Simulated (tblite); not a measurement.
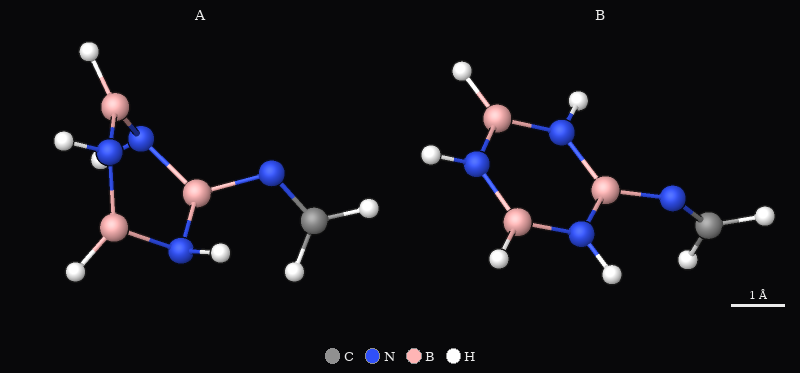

Two geometries of CH₇B₃N₄, drawn at one scale. One is the start of a relaxation, the other its converged end. The picture is a ball-and-stick view, seen at a tilt.

All numbers below come from GFN2-xTB geometry optimisation, gas phase (tblite 0.8.0). 

Question: Which of the two is the end point?

Answer: Structure B is the relaxed one. After 99 geometry steps the energy has fallen by 3.660 eV. An H atom moves most after the best rigid fit: 1.88 Å. Largest moves by element: H 1.88 Å, N 0.79 Å, B 0.47 Å, C 0.41 Å. Near-neighbour distances that change, for instance: B–N 1.541 → 1.412 Å, B–N 1.506 → 1.419 Å, B–N 1.491 → 1.406 Å, C–N 1.296 → 1.239 Å. Bond angles that change, for instance: C–N–B 117.3° → 146.5°, B–N–B 106.0° → 122.4°, B–N–B 108.1° → 123.3°. Groups turn about B–N by about 40°. Cost: 0.93 s on 1 thread of Arm Neoverse N1, with other jobs on the host.
